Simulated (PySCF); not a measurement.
# C5H8FPSi: runs on many settings, part 2 of 2

PySCF 2.14.0. Atoms count from 0. Earlier steps stand in the parts before.

## Step 4: J couplings: PBE/3-21G

What the job is given:

```
{"job": {"kind": "j", "xc": "PBE", "basis": "3-21G", "grid": 4, "scf": {"conv": 1e-08}}, "charge": 0, "multiplicity": 1}
C     -0.799524     1.805629    -0.745022
C      0.176565     0.816101    -0.209073
P      1.943165     1.255622    -0.015054
C      2.288610    -0.428298     0.518841
C      1.130953    -1.091335     0.670209
F      1.063668    -2.348663     1.146906
C     -0.085220    -0.424642     0.263078
Si    -1.728124    -1.344562     0.374986
H     -0.503045     2.130160    -1.742427
H     -0.823236     2.689970    -0.107958
H     -1.798040     1.380055    -0.796964
H      2.266521     1.080131    -1.363815
H      3.260410    -0.795693     0.795071
H     -1.710786    -2.180399     1.571950
H     -1.865041    -2.157527    -0.836685
H     -2.824473    -0.377605     0.464547
```

Method: PBE/3-21G indirect spin-spin coupling, non-relativistic, gas phase.

What it wrote:

```text
final grid: 355536 points
cycle   1  E = -920.3502598344  dE =  4.408e-01  |g| = 5.567e-01  |ddm| = 4.298e+00
cycle   2  E = -920.2409155320  dE =  1.093e-01  |g| = 8.757e-01  |ddm| = 1.635e+00
cycle   3  E = -920.4159336735  dE = -1.750e-01  |g| = 1.536e-01  |ddm| = 1.049e+00
cycle   4  E = -920.4213887805  dE = -5.455e-03  |g| = 7.486e-02  |ddm| = 2.797e-01
cycle   5  E = -920.4229232764  dE = -1.534e-03  |g| = 2.230e-02  |ddm| = 1.221e-01
cycle   6  E = -920.4230489592  dE = -1.257e-04  |g| = 5.079e-03  |ddm| = 3.025e-02
cycle   7  E = -920.4230546187  dE = -5.659e-06  |g| = 3.001e-03  |ddm| = 1.106e-02
cycle   8  E = -920.4230571876  dE = -2.569e-06  |g| = 7.002e-04  |ddm| = 4.132e-03
cycle   9  E = -920.4230572989  dE = -1.114e-07  |g| = 1.859e-04  |ddm| = 1.034e-03
cycle  10  E = -920.4230573060  dE = -7.029e-09  |g| = 6.037e-05  |ddm| = 3.359e-04
converged SCF energy = -920.4230573060

Indirect spin-spin couplings (Hz)
  i      j    bonds     total        FC       PSO       DSO        SD
  0 C    1 C    1     36.370    37.047    -0.942     0.265         -
  0 C    2 P    2     11.561    12.301    -0.688    -0.001    -0.051
  0 C    3 C    3      0.285     0.408    -0.055    -0.068         -
  0 C    4 C    3      4.528     4.541     0.030    -0.044         -
  0 C    5 F    4      0.449     0.399     0.101    -0.235     0.185
  0 C    6 C    2      0.285     0.540    -0.268     0.013         -
  0 C    7 Si   3     -2.415    -2.490     0.082    -0.007     0.000
  0 C    8 H    1     97.916    95.943     1.158     0.814         -
  0 C    9 H    1     98.863    96.929     1.125     0.810         -
  0 C   10 H    1     99.132    97.218     1.072     0.842         -
  0 C   11 H    3     -0.270    -0.267     0.003    -0.006         -
  0 C   12 H    4      0.439     0.682     0.111    -0.353         -
  0 C   13 H    4      0.452     0.664     0.037    -0.249         -
  0 C   14 H    4     -0.572    -0.507     0.002    -0.067         -
  0 C   15 H    4      0.735     0.589    -0.052     0.198         -
  1 C    2 P    1    -14.675    -9.899    -7.509     0.293     2.440
  1 C    3 C    2      3.991     4.711    -0.774     0.054         -
  1 C    4 C    2      4.954     4.814     0.042     0.098         -
  1 C    5 F    3     -0.628     2.075    -0.640    -0.250    -1.814
  1 C    6 C    1     50.652    55.951    -5.640     0.341         -
  1 C    7 Si   2      0.717     0.874    -0.132    -0.004    -0.021
  1 C    8 H    2     -6.915    -6.934    -0.044     0.063         -
  1 C    9 H    2     -7.342    -7.411    -0.001     0.070         -
  1 C   10 H    2     -3.460    -3.309    -0.204     0.053         -
  1 C   11 H    2     -0.909    -0.891    -0.214     0.196         -
  1 C   12 H    3      3.843     4.300    -0.045    -0.411         -
  1 C   13 H    3      3.486     3.701     0.051    -0.267         -
  1 C   14 H    3      3.286     3.404    -0.026    -0.092         -
  1 C   15 H    3      0.843     0.887    -0.132     0.088         -
  2 P    3 C    1    -11.001    -6.664    -6.777     0.257     2.183
  2 P    4 C    2     10.598     8.333     1.812     0.068     0.385
  2 P    5 F    3    -26.972   -11.693   -14.260    -0.427    -0.592
  2 P    6 C    2      0.070     1.291    -1.009     0.035    -0.247
  2 P    7 Si   3     -0.748     0.162    -0.280     0.062    -0.693
  2 P    8 H    3      0.290     0.710    -0.293     0.038    -0.164
  2 P    9 H    3      7.624     7.617    -0.064     0.047     0.025
  2 P   10 H    3     14.418    14.756    -0.045    -0.516     0.222
  2 P   11 H    1    118.025   114.780     2.955     0.892    -0.602
  2 P   12 H    2     17.311    18.557    -1.222    -0.376     0.351
  2 P   13 H    4      0.195     0.449     0.088    -0.337    -0.005
  2 P   14 H    4      2.658     2.972    -0.028    -0.298     0.012
  2 P   15 H    4     -0.372    -0.208     0.039    -0.279     0.077
  3 C    4 C    1     57.757    62.605    -5.192     0.344         -
  3 C    5 F    2      5.243    14.959   -16.910    -0.067     7.261
  3 C    6 C    2      6.096     6.138    -0.081     0.039         -
  3 C    7 Si   3     -2.338    -2.293    -0.071     0.045    -0.019
  3 C    8 H    4      1.712     1.912     0.040    -0.240         -
  3 C    9 H    4      1.940     2.151     0.049    -0.261         -
  3 C   10 H    4      0.549     0.795     0.038    -0.284         -
  3 C   11 H    2     -4.461    -4.461    -0.079     0.079         -
  3 C   12 H    1    124.152   122.528     0.493     1.130         -
  3 C   13 H    4     -0.349    -0.225     0.078    -0.202         -
  3 C   14 H    4     -0.831    -0.706     0.060    -0.186         -
  3 C   15 H    4     -0.355    -0.162     0.076    -0.269         -
  4 C    5 F    1   -252.853  -244.807   -10.652     1.281     1.326
  4 C    6 C    1     51.364    53.255    -2.283     0.392         -
  4 C    7 Si   2     -0.911    -0.855    -0.095    -0.025     0.065
  4 C    8 H    4     -1.775    -1.654     0.076    -0.197         -
  4 C    9 H    4     -1.905    -1.786     0.076    -0.194         -
  4 C   10 H    4     -0.515    -0.457     0.105    -0.163         -
  4 C   11 H    3      5.232     5.350    -0.040    -0.078         -
  4 C   12 H    2     -5.300    -4.101    -0.994    -0.205         -
  4 C   13 H    3      0.539     0.503    -0.080     0.115         -
  4 C   14 H    3      0.578     0.606    -0.021    -0.007         -
  4 C   15 H    3      2.440     2.643     0.059    -0.262         -
  5 F    6 C    2     16.529    20.904    -5.778     0.111     1.292
  5 F    7 Si   3     -0.768    -1.478     0.920    -0.068    -0.142
  5 F    8 H    5     -1.241    -0.549     0.218    -0.924     0.014
  5 F    9 H    5     -1.640    -0.984     0.201    -0.911     0.054
  5 F   11 H    4      5.946     7.379    -0.368    -0.947    -0.118
  5 F   12 H    3     -2.628     1.906    -3.534    -0.112    -0.887
  5 F   13 H    4      5.909     5.478    -0.766     1.081     0.116
  5 F   15 H    4      4.199     5.314     0.075    -1.202     0.012
  6 C    7 Si   1    -37.743   -37.984     1.191    -0.137    -0.813
  6 C    8 H    3      6.026     6.230     0.023    -0.227         -
  6 C    9 H    3      5.259     5.437     0.009    -0.187         -
  6 C   10 H    3      4.238     4.318    -0.312     0.232         -
  6 C   11 H    3      1.999     2.248    -0.137    -0.113         -
  6 C   12 H    3      3.623     3.990     0.054    -0.421         -
  6 C   13 H    2     -0.935    -0.882    -0.063     0.009         -
  6 C   14 H    2     -1.283    -1.319     0.005     0.031         -
  6 C   15 H    2     -0.273    -0.183    -0.081    -0.009         -
  7 Si   8 H    4      0.931     0.865    -0.082     0.126     0.022
  7 Si   9 H    4      1.038     0.981    -0.069     0.108     0.018
  7 Si  11 H    4      0.970     0.936    -0.079     0.140    -0.026
  7 Si  12 H    4     -0.497    -0.592    -0.119     0.224    -0.009
  7 Si  13 H    1   -120.354  -120.571     0.799    -0.295    -0.287
  7 Si  14 H    1   -117.207  -117.459     0.804    -0.281    -0.271
  7 Si  15 H    1   -112.105  -112.293     0.725    -0.285    -0.251
  8 H    9 H    2    -15.999   -15.057     1.178    -2.120         -
  8 H   10 H    2    -12.252   -11.148     1.067    -2.171         -
  8 H   11 H    4      2.090     1.385    -0.404     1.110         -
  8 H   12 H    5     -1.488    -0.691     0.370    -1.168         -
  8 H   13 H    5     -0.189     0.699     0.325    -1.214         -
  8 H   14 H    5      1.163     1.377     0.095    -0.309         -
  8 H   15 H    5     -0.155     0.036     0.273    -0.464         -
  9 H   10 H    2    -12.266   -11.167     1.081    -2.181         -
  9 H   11 H    4      1.115     1.693     0.243    -0.821         -
  9 H   12 H    5     -1.809    -0.987     0.381    -1.204         -
  9 H   13 H    5     -0.288     0.354     0.197    -0.840         -
  9 H   14 H    5      0.905     1.570     0.322    -0.987         -
  9 H   15 H    5      0.528     0.347     0.035     0.146         -
 10 H   11 H    4     -1.100    -0.496     0.390    -0.994         -
 10 H   12 H    5     -0.189     0.671     0.450    -1.309         -
 10 H   13 H    5     -0.886     0.004     0.041    -0.930         -
 10 H   14 H    5      0.186     0.072    -0.223     0.338         -
 10 H   15 H    5      1.524    -0.266    -0.792     2.582         -
 11 H   12 H    3      0.440     0.984     0.233    -0.776         -
 11 H   13 H    5     -0.337     0.394     0.262    -0.993         -
 11 H   14 H    5      1.822     2.003     0.071    -0.251         -
 11 H   15 H    5     -0.268     0.265     0.236    -0.769         -
 12 H   13 H    5     -0.486     0.073     0.283    -0.842         -
 12 H   14 H    5     -0.414     0.197     0.283    -0.893         -
 12 H   15 H    5     -0.407     0.420     0.339    -1.166         -
 13 H   14 H    2     -2.553    -0.779     0.134    -1.909         -
 13 H   15 H    2     -2.657    -0.949     0.082    -1.790         -
 14 H   15 H    2     -2.353    -0.612     0.120    -1.861         -
```

Run time: 2.2 min. Hardware: 1 thread of Intel Xeon at 2.50GHz, shared host.

This basis has no tight s functions, so the Fermi-contact terms are rough.

Couplings of 1 Hz or more, nine at most for each number of bonds, with means over like pairs (isotopes 13C, 19F, 1H, 31P, 29Si):

| pair | bonds | J (Hz) | Fermi contact (Hz) | dihedral (°) |
| --- | --- | --- | --- | --- |
| C4–F5 | 1 | -252.9 | -244.8 | – |
| C3–H12 | 1 | 124.2 | 122.5 | – |
| P2–H11 | 1 | 118.0 | 114.8 | – |
| Si7–H13 | 1 | -116.6 | -116.8 | – |
| C0–H8 | 1 | 98.6 | 96.7 | – |
| C3–C4 | 1 | 57.8 | 62.6 | – |
| C4–C6 | 1 | 51.4 | 53.3 | – |
| C1–C6 | 1 | 50.7 | 56.0 | – |
| C6–Si7 | 1 | -37.7 | -38.0 | – |
| P2–H12 | 2 | 17.3 | 18.6 | – |
| F5–C6 | 2 | 16.5 | 20.9 | – |
| H8–H9 | 2 | -13.5 | -12.5 | – |
| C0–P2 | 2 | 11.6 | 12.3 | – |
| P2–C4 | 2 | 10.6 | 8.3 | – |
| C3–C6 | 2 | 6.1 | 6.1 | – |
| C1–H8 | 2 | -5.9 | -5.9 | – |
| C4–H12 | 2 | -5.3 | -4.1 | – |
| C3–F5 | 2 | 5.2 | 15.0 | – |
| P2–F5 | 3 | -27.0 | -11.7 | -175 |
| P2–H8 | 3 | 7.4 | 7.7 | – |
| C4–H11 | 3 | 5.2 | 5.3 | -103 |
| C6–H8 | 3 | 5.2 | 5.3 | – |
| C0–C4 | 3 | 4.5 | 4.5 | 179 |
| C1–H12 | 3 | 3.8 | 4.3 | 180 |
| C6–H12 | 3 | 3.6 | 4.0 | 179 |
| F5–H12 | 3 | -2.6 | 1.9 | -3 |
| C1–H13 | 3 | 2.5 | 2.7 | – |
| F5–H11 | 4 | 5.9 | 7.4 | – |
| F5–H13 | 4 | 3.4 | 3.6 | – |
| C3–H8 | 4 | 1.4 | 1.6 | – |
| C4–H8 | 4 | -1.4 | -1.3 | – |

The spin-dipole term was solved for some atoms only; pairs without it lack that part.

Shifts (PBE0/6-311G**, unscaled) and these couplings together give the proton spectrum at 500 MHz below.

¹H NMR δ 5.63 (ddq, J = 17.3, 2.6, 1.2 Hz, 1H), 5.05 (dd, J = 118.0, 5.9 Hz, 1H), 4.56 (d, J = 3.4 Hz, 3H), 2.54 (ddd, J = 7.4, 1.2, 1.0 Hz, 3H).

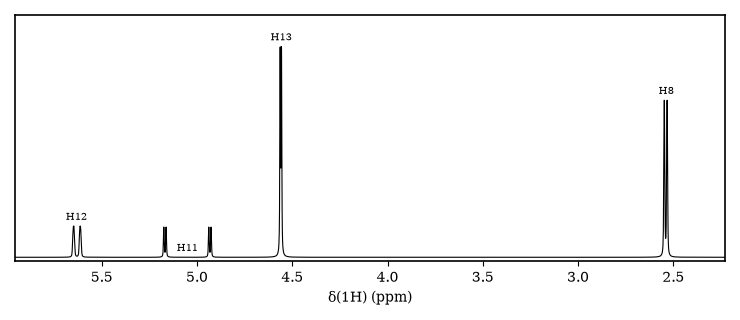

Simulated proton spectrum at 500 MHz, by exact diagonalisation of each spin system; lines 1.2 Hz wide, exchangeable protons uncoupled.

## Step 5: Excited states and response: PBE0/6-31G-J

The job, as its differences from that of step 4:

```diff
@@ -1,4 +1,4 @@
-{"job": {"kind": "j", "xc": "PBE", "basis": "3-21G", "grid": 4, "scf": {"conv": 1e-08}}, "charge": 0, "multiplicity": 1}
+{"job": {"kind": "uv", "xc": "PBE0", "basis": "6-31G-J", "nstates": 6, "ntriplets": 0, "tda": false, "max_iter": 2, "scf": {"max_cycle": 50}}, "charge": 0, "multiplicity": 1}
 C     -0.799524     1.805629    -0.745022
-C      0.176565     0.816101    -0.209073
+C      2.128743    -1.162955     0.862825
 P      1.943165     1.255622    -0.015054
```

Method: PBE0/6-31G-J.

What it wrote:

```text
KeyError: 'Element p (Z=15) not found in basis 6-31G-J version 0'
```

Wall time 0.06 s (1 thread of Intel Xeon at 2.50GHz, shared host).

**What went wrong.** The basis 6-31G-J has no functions for an element of the molecule, so the input was refused before any integral. The remedy is to choose a basis that covers all elements.

## Step 6: Shielding tensors: PBE0/SBKJC-VDZ

What the job is given:

```
{"job": {"kind": "nmr", "xc": "PBE0", "basis": "SBKJC-VDZ", "pop": false, "scf": {"max_cycle": 73}}, "charge": 0, "multiplicity": 1}
C     -0.422948     0.955178    -0.394117
C      0.093403     0.431717    -0.110600
P      1.027934     0.664224    -0.007964
C      1.210675    -0.226570     0.274467
C      0.598274    -0.577316     0.354541
F      0.562680    -1.242443     0.606713
C     -0.045081    -0.224636     0.139168
Si    -0.914178    -0.711273     0.198368
H     -0.266111     1.126855    -0.921744
H     -0.435492     1.422994    -0.057110
H     -0.951163     0.730049    -0.421594
H      1.198990     0.571389    -0.721458
H      1.724757    -0.420922     0.420593
H     -0.905006    -1.153431     0.831562
H     -0.986607    -1.141332    -0.442606
H     -1.494146    -0.199753     0.245745
```

Level: GIAO PBE0/SBKJC-VDZ NMR shielding, non-relativistic, gas phase.

What it wrote:

```text
final grid: 134472 points
cycle   1  E = -46.7315252671  dE = -1.783e-01  |g| = 2.566e+00  |ddm| = 6.576e+03
cycle   2  E = -47.1331883383  dE = -4.017e-01  |g| = 2.024e+00  |ddm| = 8.287e+02
cycle   3  E = -47.9293660199  dE = -7.962e-01  |g| = 1.591e-01  |ddm| = 9.750e+02
cycle   4  E = -47.9332106551  dE = -3.845e-03  |g| = 9.371e-02  |ddm| = 1.617e+02
cycle   5  E = -47.9356079892  dE = -2.397e-03  |g| = 1.116e-02  |ddm| = 8.815e+01
cycle   6  E = -47.9356390958  dE = -3.111e-05  |g| = 5.210e-03  |ddm| = 4.690e+00
cycle   7  E = -47.9356467836  dE = -7.688e-06  |g| = 1.053e-03  |ddm| = 2.571e+00
cycle   8  E = -47.9356471716  dE = -3.881e-07  |g| = 1.371e-04  |ddm| = 6.834e-01
cycle   9  E = -47.9356471822  dE = -1.054e-08  |g| = 5.508e-05  |ddm| = 6.677e-02
cycle  10  E = -47.9356471833  dE = -1.135e-09  |g| = 1.120e-05  |ddm| = 1.840e-02
cycle  11  E = -47.9356471834  dE = -6.469e-11  |g| = 1.968e-06  |ddm| = 1.199e-02
converged SCF energy = -47.9356471834

GIAO shielding tensors (ppm)
atom      isotropic    diamagn.    paramagn.     s11        s22        s33       span
  0 C          nan         nan         nan        nan        nan        nan        nan
  1 C          nan         nan         nan        nan        nan        nan        nan
  2 P          nan         nan         nan        nan        nan        nan        nan
  3 C          nan         nan         nan        nan        nan        nan        nan
  4 C          nan         nan         nan        nan        nan        nan        nan
  5 F          nan         nan         nan        nan        nan        nan        nan
  6 C          nan         nan         nan        nan        nan        nan        nan
  7 Si         nan         nan         nan        nan        nan        nan        nan
  8 H       86.193     175.660     -89.467     15.836     73.448    169.294    153.459
  9 H       29.308     240.442    -211.134     -3.077     15.168     75.832     78.909
 10 H       98.546     286.339    -187.793    -54.938     65.494    285.082    340.020
 11 H       25.466     -30.530      55.996    -61.351     -9.049    146.798    208.150
 12 H      130.073      19.384     110.688   -169.627    154.834    405.011    574.638
 13 H       53.608      -6.355      59.964     -5.547     69.756     96.616    102.164
 14 H       45.693      -4.802      50.495    -25.586     49.054    113.612    139.198
 15 H       57.775       2.293      55.482    -14.815     75.926    112.214    127.029
```

It took 50 s on 1 thread of Intel Xeon at 2.50GHz, shared host; peak memory 0.58 GiB.

The run ended normally, but its values are not to be used for the molecule: the shieldings of some atoms came out as not-a-number; all coordinates were scaled by 0.529, as when Å and bohr are mixed up; the basis SBKJC-VDZ leaves the core to a potential or lacks core functions, which properties at the nuclei need.

## Step 7: Results

What follows sums up all 2 parts.

| quantity | value |
| --- | --- |
| ¹³C shifts against TMS (PBE0/6-311G**) | 174.1, 171.8, 136.8, 102.9, 22.7 ppm |
| ¹H shifts against TMS (PBE0/6-311G**, means over atoms taken as alike) | 5.63, 5.05, 4.56, 2.54 ppm |
| ³¹P shifts against PH3 (PBE0/6-311G**) | 223.5 ppm |
| ¹⁹F shifts against CFCl3 (PBE0/6-311G**) | -101.7 ppm |
| ²⁹Si shifts against TMS (PBE0/6-311G**) | -90.0 ppm |
| surface potential, least and greatest | -0.75 V and 0.99 V |
| lowest singlet (PBE0/def2-SVPD) | 4.72 eV (263 nm), f = 0.060 |
| brightest single state of those computed | state 2, 5.20 eV, f = 0.114 |
| lowest triplet | 2.93 eV |
| largest coupling of the table (PBE/3-21G) | ¹J(C,F) C4–F5, -252.9 Hz |
| property runs in this session | 5, of which 1 failed and 1 gave unsound results |

What this shows: Single values in the summary come from the first run of each kind that ended normally (PBE0/6-311G**; PBE0/def2-SVPD; PBE/3-21G), which need not be the best level. At PBE0/6-311G**: The largest span, 241 ppm, is at C1, where the paramagnetic term is -242 ppm. By nearest atom (PBE0/6-311G**), the HOMO sits on C3 32 %; C1 22 % and the LUMO on C1 27 %; C6 16 %. The first singlet state (HOMO→LUMO 0.90) lies at 4.72 eV and is bright; of the 3 states computed, the strongest absorption comes from state 2 at 5.20 eV. The lowest triplet lies 1.79 eV below the lowest singlet. Of the pairs tabulated at PBE/3-21G, C4–F5 couples most strongly (-252.9 Hz; Fermi contact -244.8 Hz). Couplings from bases without tight functions are rough.
